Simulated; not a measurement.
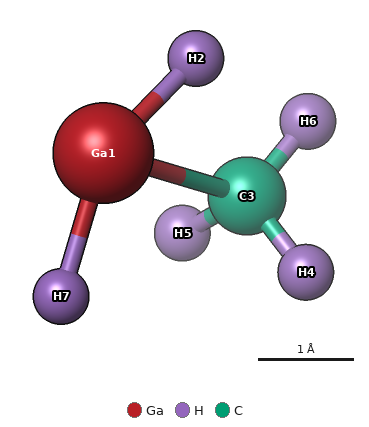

*The starting structure (ball-and-stick view, seen at a tilt; atoms are numbered from 1 in the order of the input). Sticks mark near contacts.*

Bond lengths as drawn: C–Ga 2.40 Å, C–H 1.10 Å and Ga–H 1.57 to 1.58 Å.

## Molecular dynamics, with input and output: CH5Ga (part 1 of 3)

- system: CH5Ga
- method: RKS revPBE/def2-mTZVP

It belongs to a series of runs on one base structure; here: dynamics from the highest image of the converged band. Figures and captions count atoms from 1; the log counts them from 0 in places.

Input
```yaml
crystal:
  periodic: [false, false, false]
  atoms:
    - { symbol: Ga, position_ang: [-0.303993, -0.003931, 0.620509] }
    - { symbol: H, position_ang: [0.858682, 0.336509, 1.613549] }
    - { symbol: C, position_ang: [2.053534, 0.029198, 0.183162] }
    - { symbol: H, position_ang: [2.225607, -0.99687, -0.174225] }
    - { symbol: H, position_ang: [2.116849, 0.751321, -0.64332] }
    - { symbol: H, position_ang: [2.778701, 0.281357, 0.966984] }
    - { symbol: H, position_ang: [-0.519281, -0.397684, -0.889458] }
basis:
  gaussian: { orbitals: def2-mTZVP }
hamiltonian:
  xc: revpbe
md:
  timestep: 0.5
  n_steps: 200
  ensemble: nve
  temperature: 100.0
  initial_velocities: maxwell_boltzmann
  seed: 11087
```

Hardware: 1 thread of Intel Xeon @ 2.50GHz (Skylake/Cascade Lake), 16 GiB of memory available, shared host.

Command:
```bash
dft run input.yaml --threads 1 --pin off --max-ram 2048MiB --backend cpu --events-out ev --progress --plain --runs-dir out
```

Output
```
Engine: dft, x86_64-unknown-linux-gnu
Functional definition: revPBE
  parameter kappa = 1.245
  parameter beta = 0.06672455060314922
  exchange = pbe_x(kappa = kappa, mu = beta*pi^2/3)
  correlation = pbe_c(beta = beta)
779 factors; their error is unknown
mean field evaluation 1: about -53474.4101 eV, gradient 7.8e1 eV
mean field evaluation 2: about -53371.8788 eV, gradient 1.5e2 eV
mean field evaluation 4: about -53486.9878 eV, gradient 2.3e1 eV
mean field evaluation 8: about -53489.6550 eV, gradient 4.4e-1 eV
mean field evaluation 16: about -53489.6181 eV, gradient 1.9e-4 eV
mean field -53489.61811980 eV, -1965.7072093374 hartree, gradient 6.5e-5 eV, S^2 0.000000; 0 other end points of the search recorded, 0 dependent functions left out
the calculation of the forces begins
reference -53489.61816620 eV, -1965.7072110426 hartree; 21, 21 occupied and 49, 49 virtual orbitals, 779 factors
md step     0: t =     0.00 fs  T =   100.0 K  F+E_penalty+E_count = -53489.61811980 eV  E_kin = 0.064630 eV  conserved = -53489.55348980 eV  (28 SCF iters)
these checks for a lower state are left out or cut short: starts, cluster_reference, orbital_swaps, neighbouring_geometries, increment
779 factors; their error is unknown
mean field -53489.61692298 eV, -1965.7071653551 hartree, gradient 1.5e-5 eV, S^2 0.000000; 0 other end points of the search recorded, 0 dependent functions left out
the calculation of the forces begins
reference -53489.61696937 eV, -1965.7071670597 hartree; 21, 21 occupied and 49, 49 virtual orbitals, 779 factors
md step     1: t =     0.50 fs  T =    98.2 K  F+E_penalty+E_count = -53489.61692298 eV  E_kin = 0.063454 eV  conserved = -53489.55346899 eV  (33 SCF iters)
[... from here on the SCF iterations and repeated set-up lines of each step are left out, up to the last step ...]
md step     2: t =     1.00 fs  T =    92.5 K  F+E_penalty+E_count = -53489.61317901 eV  E_kin = 0.059758 eV  conserved = -53489.55342079 eV  (32 SCF iters)
md step     3: t =     1.50 fs  T =    84.0 K  F+E_penalty+E_count = -53489.60762150 eV  E_kin = 0.054264 eV  conserved = -53489.55335701 eV  (32 SCF iters)
md step     4: t =     2.00 fs  T =    74.2 K  F+E_penalty+E_count = -53489.60123519 eV  E_kin = 0.047943 eV  conserved = -53489.55329229 eV  (32 SCF iters)
md step     5: t =     2.50 fs  T =    64.7 K  F+E_penalty+E_count = -53489.59502625 eV  E_kin = 0.041786 eV  conserved = -53489.55324022 eV  (33 SCF iters)
md step     6: t =     3.00 fs  T =    56.6 K  F+E_penalty+E_count = -53489.58980894 eV  E_kin = 0.036599 eV  conserved = -53489.55320961 eV  (33 SCF iters)
md step     7: t =     3.50 fs  T =    50.8 K  F+E_penalty+E_count = -53489.58606614 eV  E_kin = 0.032864 eV  conserved = -53489.55320247 eV  (32 SCF iters)
md step     8: t =     4.00 fs  T =    47.5 K  F+E_penalty+E_count = -53489.58391584 eV  E_kin = 0.030702 eV  conserved = -53489.55321417 eV  (33 SCF iters)
md step     9: t =     4.50 fs  T =    46.3 K  F+E_penalty+E_count = -53489.58318090 eV  E_kin = 0.029945 eV  conserved = -53489.55323582 eV  (32 SCF iters)
md step    10: t =     5.00 fs  T =    46.8 K  F+E_penalty+E_count = -53489.58352673 eV  E_kin = 0.030269 eV  conserved = -53489.55325765 eV  (32 SCF iters)
md step    11: t =     5.50 fs  T =    48.5 K  F+E_penalty+E_count = -53489.58461330 eV  E_kin = 0.031341 eV  conserved = -53489.55327239 eV  (33 SCF iters)
md step    12: t =     6.00 fs  T =    51.0 K  F+E_penalty+E_count = -53489.58620934 eV  E_kin = 0.032932 eV  conserved = -53489.55327745 eV  (32 SCF iters)
md step    13: t =     6.50 fs  T =    54.1 K  F+E_penalty+E_count = -53489.58823350 eV  E_kin = 0.034958 eV  conserved = -53489.55327546 eV  (33 SCF iters)
md step    14: t =     7.00 fs  T =    57.9 K  F+E_penalty+E_count = -53489.59071438 eV  E_kin = 0.037441 eV  conserved = -53489.55327300 eV  (32 SCF iters)
md step    15: t =     7.50 fs  T =    62.5 K  F+E_penalty+E_count = -53489.59368898 eV  E_kin = 0.040411 eV  conserved = -53489.55327791 eV  (32 SCF iters)
md step    16: t =     8.00 fs  T =    67.7 K  F+E_penalty+E_count = -53489.59708158 eV  E_kin = 0.043786 eV  conserved = -53489.55329596 eV  (32 SCF iters)
md step    17: t =     8.50 fs  T =    73.2 K  F+E_penalty+E_count = -53489.60061532 eV  E_kin = 0.047287 eV  conserved = -53489.55332792 eV  (51 SCF iters)
md step    18: t =     9.00 fs  T =    78.0 K  F+E_penalty+E_count = -53489.60380112 eV  E_kin = 0.050433 eV  conserved = -53489.55336831 eV  (32 SCF iters)
md step    19: t =     9.50 fs  T =    81.4 K  F+E_penalty+E_count = -53489.60602364 eV  E_kin = 0.052617 eV  conserved = -53489.55340641 eV  (32 SCF iters)
md step    20: t =    10.00 fs  T =    82.4 K  F+E_penalty+E_count = -53489.60670870 eV  E_kin = 0.053279 eV  conserved = -53489.55342920 eV  (32 SCF iters)
md step    21: t =    10.50 fs  T =    80.6 K  F+E_penalty+E_count = -53489.60552477 eV  E_kin = 0.052099 eV  conserved = -53489.55342563 eV  (33 SCF iters)
md step    22: t =    11.00 fs  T =    76.1 K  F+E_penalty+E_count = -53489.60255346 eV  E_kin = 0.049163 eV  conserved = -53489.55339048 eV  (32 SCF iters)
md step    23: t =    11.50 fs  T =    69.7 K  F+E_penalty+E_count = -53489.59836840 eV  E_kin = 0.045042 eV  conserved = -53489.55332678 eV  (32 SCF iters)
md step    24: t =    12.00 fs  T =    63.0 K  F+E_penalty+E_count = -53489.59398596 eV  E_kin = 0.040740 eV  conserved = -53489.55324571 eV  (32 SCF iters)
md step    25: t =    12.50 fs  T =    58.1 K  F+E_penalty+E_count = -53489.59068917 eV  E_kin = 0.037525 eV  conserved = -53489.55316400 eV  (31 SCF iters)
md step    26: t =    13.00 fs  T =    56.7 K  F+E_penalty+E_count = -53489.58976634 eV  E_kin = 0.036667 eV  conserved = -53489.55309915 eV  (32 SCF iters)
md step    27: t =    13.50 fs  T =    60.6 K  F+E_penalty+E_count = -53489.59223801 eV  E_kin = 0.039174 eV  conserved = -53489.55306429 eV  (32 SCF iters)
md step    28: t =    14.00 fs  T =    70.5 K  F+E_penalty+E_count = -53489.59865428 eV  E_kin = 0.045591 eV  conserved = -53489.55306357 eV  (32 SCF iters)
md step    29: t =    14.50 fs  T =    86.6 K  F+E_penalty+E_count = -53489.60902949 eV  E_kin = 0.055939 eV  conserved = -53489.55309079 eV  (32 SCF iters)
md step    30: t =    15.00 fs  T =   108.0 K  F+E_penalty+E_count = -53489.62293775 eV  E_kin = 0.069807 eV  conserved = -53489.55313100 eV  (32 SCF iters)
md step    31: t =    15.50 fs  T =   134.0 K  F+E_penalty+E_count = -53489.63974484 eV  E_kin = 0.086580 eV  conserved = -53489.55316467 eV  (32 SCF iters)
md step    32: t =    16.00 fs  T =   163.6 K  F+E_penalty+E_count = -53489.65891206 eV  E_kin = 0.105739 eV  conserved = -53489.55317287 eV  (31 SCF iters)
md step    33: t =    16.50 fs  T =   196.7 K  F+E_penalty+E_count = -53489.68029258 eV  E_kin = 0.127151 eV  conserved = -53489.55314162 eV  (32 SCF iters)
md step    34: t =    17.00 fs  T =   234.1 K  F+E_penalty+E_count = -53489.70435159 eV  E_kin = 0.151287 eV  conserved = -53489.55306440 eV  (32 SCF iters)
md step    35: t =    17.50 fs  T =   277.5 K  F+E_penalty+E_count = -53489.73227172 eV  E_kin = 0.179329 eV  conserved = -53489.55294227 eV  (30 SCF iters)
md step    36: t =    18.00 fs  T =   329.8 K  F+E_penalty+E_count = -53489.76594201 eV  E_kin = 0.213160 eV  conserved = -53489.55278188 eV  (31 SCF iters)
md step    37: t =    18.50 fs  T =   395.0 K  F+E_penalty+E_count = -53489.80786126 eV  E_kin = 0.255269 eV  conserved = -53489.55259255 eV  (31 SCF iters)
md step    38: t =    19.00 fs  T =   477.5 K  F+E_penalty+E_count = -53489.86100231 eV  E_kin = 0.308618 eV  conserved = -53489.55238472 eV  (30 SCF iters)
md step    39: t =    19.50 fs  T =   582.5 K  F+E_penalty+E_count = -53489.92866840 eV  E_kin = 0.376496 eV  conserved = -53489.55217192 eV  (31 SCF iters)
md step    40: t =    20.00 fs  T =   715.4 K  F+E_penalty+E_count = -53490.01431539 eV  E_kin = 0.462334 eV  conserved = -53489.55198151 eV  (30 SCF iters)
md step    41: t =    20.50 fs  T =   880.9 K  F+E_penalty+E_count = -53490.12119161 eV  E_kin = 0.569313 eV  conserved = -53489.55187906 eV  (30 SCF iters)
md step    42: t =    21.00 fs  T =  1082.2 K  F+E_penalty+E_count = -53490.25144905 eV  E_kin = 0.699435 eV  conserved = -53489.55201416 eV  (30 SCF iters)
md step    43: t =    21.50 fs  T =  1317.3 K  F+E_penalty+E_count = -53490.40408752 eV  E_kin = 0.851397 eV  conserved = -53489.55269030 eV  (29 SCF iters)
md step    44: t =    22.00 fs  T =  1572.7 K  F+E_penalty+E_count = -53490.57082500 eV  E_kin = 1.016404 eV  conserved = -53489.55442089 eV  (28 SCF iters)
md step    45: t =    22.50 fs  T =  1812.5 K  F+E_penalty+E_count = -53490.72929208 eV  E_kin = 1.171436 eV  conserved = -53489.55785575 eV  (29 SCF iters)
md step    46: t =    23.00 fs  T =  1968.1 K  F+E_penalty+E_count = -53490.83524465 eV  E_kin = 1.272005 eV  conserved = -53489.56323933 eV  (29 SCF iters)
md step    47: t =    23.50 fs  T =  1939.8 K  F+E_penalty+E_count = -53490.82259924 eV  E_kin = 1.253665 eV  conserved = -53489.56893376 eV  (28 SCF iters)
md step    48: t =    24.00 fs  T =  1645.6 K  F+E_penalty+E_count = -53490.63298321 eV  E_kin = 1.063559 eV  conserved = -53489.56942396 eV  (28 SCF iters)
md step    49: t =    24.50 fs  T =  1143.9 K  F+E_penalty+E_count = -53490.29716821 eV  E_kin = 0.739275 eV  conserved = -53489.55789317 eV  (28 SCF iters)
md step    50: t =    25.00 fs  T =   732.7 K  F+E_penalty+E_count = -53490.01417834 eV  E_kin = 0.473546 eV  conserved = -53489.54063280 eV  (28 SCF iters)
md step    51: t =    25.50 fs  T =   768.9 K  F+E_penalty+E_count = -53490.03681927 eV  E_kin = 0.496931 eV  conserved = -53489.53988840 eV  (45 SCF iters)
md step    52: t =    26.00 fs  T =  1266.1 K  F+E_penalty+E_count = -53490.37526874 eV  E_kin = 0.818285 eV  conserved = -53489.55698347 eV  (29 SCF iters)
md step    53: t =    26.50 fs  T =  1873.7 K  F+E_penalty+E_count = -53490.78064699 eV  E_kin = 1.210972 eV  conserved = -53489.56967515 eV  (28 SCF iters)
md step    54: t =    27.00 fs  T =  2273.1 K  F+E_penalty+E_count = -53491.03919425 eV  E_kin = 1.469116 eV  conserved = -53489.57007852 eV  (28 SCF iters)
md step    55: t =    27.50 fs  T =  2387.4 K  F+E_penalty+E_count = -53491.10764023 eV  E_kin = 1.542959 eV  conserved = -53489.56468084 eV  (28 SCF iters)
md step    56: t =    28.00 fs  T =  2292.3 K  F+E_penalty+E_count = -53491.04081105 eV  E_kin = 1.481537 eV  conserved = -53489.55927403 eV  (29 SCF iters)
md step    57: t =    28.50 fs  T =  2090.3 K  F+E_penalty+E_count = -53490.90668365 eV  E_kin = 1.350985 eV  conserved = -53489.55569839 eV  (29 SCF iters)
md step    58: t =    29.00 fs  T =  1856.0 K  F+E_penalty+E_count = -53490.75332756 eV  E_kin = 1.199532 eV  conserved = -53489.55379587 eV  (29 SCF iters)
md step    59: t =    29.50 fs  T =  1631.1 K  F+E_penalty+E_count = -53490.60713177 eV  E_kin = 1.054182 eV  conserved = -53489.55295004 eV  (29 SCF iters)
md step    60: t =    30.00 fs  T =  1434.9 K  F+E_penalty+E_count = -53490.47999145 eV  E_kin = 0.927348 eV  conserved = -53489.55264346 eV  (30 SCF iters)
md step    61: t =    30.50 fs  T =  1274.4 K  F+E_penalty+E_count = -53490.37622419 eV  E_kin = 0.823673 eV  conserved = -53489.55255165 eV  (30 SCF iters)
md step    62: t =    31.00 fs  T =  1152.1 K  F+E_penalty+E_count = -53490.29711812 eV  E_kin = 0.744614 eV  conserved = -53489.55250445 eV  (30 SCF iters)
md step    63: t =    31.50 fs  T =  1069.1 K  F+E_penalty+E_count = -53490.24337507 eV  E_kin = 0.690944 eV  conserved = -53489.55243111 eV  (30 SCF iters)
md step    64: t =    32.00 fs  T =  1027.1 K  F+E_penalty+E_count = -53490.21613724 eV  E_kin = 0.663820 eV  conserved = -53489.55231714 eV  (31 SCF iters)
md step    65: t =    32.50 fs  T =  1028.9 K  F+E_penalty+E_count = -53490.21718555 eV  E_kin = 0.665008 eV  conserved = -53489.55217769 eV  (31 SCF iters)
md step    66: t =    33.00 fs  T =  1077.9 K  F+E_penalty+E_count = -53490.24869582 eV  E_kin = 0.696653 eV  conserved = -53489.55204233 eV  (30 SCF iters)
md step    67: t =    33.50 fs  T =  1177.2 K  F+E_penalty+E_count = -53490.31278263 eV  E_kin = 0.760834 eV  conserved = -53489.55194841 eV  (29 SCF iters)
md step    68: t =    34.00 fs  T =  1329.1 K  F+E_penalty+E_count = -53490.41093817 eV  E_kin = 0.858995 eV  conserved = -53489.55194365 eV  (29 SCF iters)
md step    69: t =    34.50 fs  T =  1533.7 K  F+E_penalty+E_count = -53490.54333833 eV  E_kin = 0.991237 eV  conserved = -53489.55210170 eV  (29 SCF iters)
md step    70: t =    35.00 fs  T =  1787.5 K  F+E_penalty+E_count = -53490.70779383 eV  E_kin = 1.155236 eV  conserved = -53489.55255779 eV  (28 SCF iters)
md step    71: t =    35.50 fs  T =  2080.0 K  F+E_penalty+E_count = -53490.89785571 eV  E_kin = 1.344291 eV  conserved = -53489.55356501 eV  (28 SCF iters)
md step    72: t =    36.00 fs  T =  2388.7 K  F+E_penalty+E_count = -53491.09933958 eV  E_kin = 1.543792 eV  conserved = -53489.55554764 eV  (28 SCF iters)
md step    73: t =    36.50 fs  T =  2670.0 K  F+E_penalty+E_count = -53491.28468597 eV  E_kin = 1.725611 eV  conserved = -53489.55907522 eV  (28 SCF iters)
md step    74: t =    37.00 fs  T =  2849.8 K  F+E_penalty+E_count = -53491.40624045 eV  E_kin = 1.841808 eV  conserved = -53489.56443270 eV  (27 SCF iters)
md step    75: t =    37.50 fs  T =  2824.7 K  F+E_penalty+E_count = -53491.39584174 eV  E_kin = 1.825621 eV  conserved = -53489.57022111 eV  (27 SCF iters)
md step    76: t =    38.00 fs  T =  2507.8 K  F+E_penalty+E_count = -53491.19180831 eV  E_kin = 1.620774 eV  conserved = -53489.57103409 eV  (27 SCF iters)
md step    77: t =    38.50 fs  T =  1951.4 K  F+E_penalty+E_count = -53490.82041263 eV  E_kin = 1.261176 eV  conserved = -53489.55923623 eV  (28 SCF iters)
md step    78: t =    39.00 fs  T =  1464.5 K  F+E_penalty+E_count = -53490.48664040 eV  E_kin = 0.946528 eV  conserved = -53489.54011279 eV  (28 SCF iters)
md step    79: t =    39.50 fs  T =  1441.7 K  F+E_penalty+E_count = -53490.46971217 eV  E_kin = 0.931752 eV  conserved = -53489.53795976 eV  (28 SCF iters)
md step    80: t =    40.00 fs  T =  1923.0 K  F+E_penalty+E_count = -53490.79910028 eV  E_kin = 1.242826 eV  conserved = -53489.55627468 eV  (28 SCF iters)
md step    81: t =    40.50 fs  T =  2538.3 K  F+E_penalty+E_count = -53491.21119565 eV  E_kin = 1.640491 eV  conserved = -53489.57070424 eV  (29 SCF iters)
md step    82: t =    41.00 fs  T =  2933.5 K  F+E_penalty+E_count = -53491.46766231 eV  E_kin = 1.895923 eV  conserved = -53489.57173920 eV  (29 SCF iters)
md step    83: t =    41.50 fs  T =  3014.5 K  F+E_penalty+E_count = -53491.51450381 eV  E_kin = 1.948302 eV  conserved = -53489.56620197 eV  (45 SCF iters)
md step    84: t =    42.00 fs  T =  2858.6 K  F+E_penalty+E_count = -53491.40785909 eV  E_kin = 1.847486 eV  conserved = -53489.56037313 eV  (28 SCF iters)
md step    85: t =    42.50 fs  T =  2577.7 K  F+E_penalty+E_count = -53491.22222143 eV  E_kin = 1.665941 eV  conserved = -53489.55628040 eV  (28 SCF iters)
md step    86: t =    43.00 fs  T =  2259.2 K  F+E_penalty+E_count = -53491.01398941 eV  E_kin = 1.460138 eV  conserved = -53489.55385131 eV  (28 SCF iters)
md step    87: t =    43.50 fs  T =  1958.1 K  F+E_penalty+E_count = -53490.81805160 eV  E_kin = 1.265506 eV  conserved = -53489.55254515 eV  (28 SCF iters)
md step    88: t =    44.00 fs  T =  1704.8 K  F+E_penalty+E_count = -53490.65371952 eV  E_kin = 1.101817 eV  conserved = -53489.55190290 eV  (30 SCF iters)
md step    89: t =    44.50 fs  T =  1515.0 K  F+E_penalty+E_count = -53490.53074191 eV  E_kin = 0.979120 eV  conserved = -53489.55162229 eV  (29 SCF iters)
```

Cost: the revPBE/def2-mTZVP dynamics run behind this (7 atoms in its input) took 5.5 min of wall time on one thread of Intel Xeon Platinum 8175M (Skylake/Cascade Lake). The machine was shared, so the time is rough. The program was a development build.
